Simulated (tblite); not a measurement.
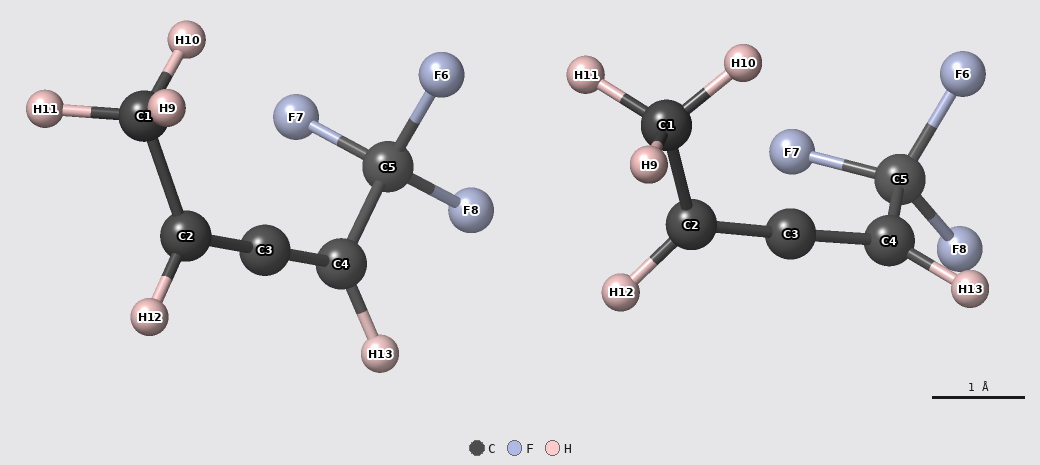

Two geometries of C$_{5}$H$_{5}$F$_{3}$, drawn at one scale. One is the start of a relaxation, the other its converged end. A ball-and-stick model, seen from a free direction.

These are results of tblite, GFN2-xTB geometry optimisation, gas phase, not measurements. 

### Which geometry has the lower energy?

The right one is the relaxed one. The atom that moves furthest after the best rigid fit is H13 (1.30 Å). By element the largest moves are H 1.30 Å, F 0.76 Å, C 0.48 Å. Near-neighbour distances that change, for instance: C2–C3 1.322 → 1.293 Å, C5–F7 1.366 → 1.340 Å, C3–C4 1.283 → 1.300 Å, C1–C2 1.483 → 1.496 Å. Among the angles between lasting bonds that change: C3–C4–C5 126.6° → 122.0°, C3–C4–H13 119.1° → 123.6°, C4–C5–F7 111.3° → 113.4°. Among other motions, groups turn about C4–C5 by about 45°. The energy falls by 48.5 kcal/mol in 82 geometry steps.
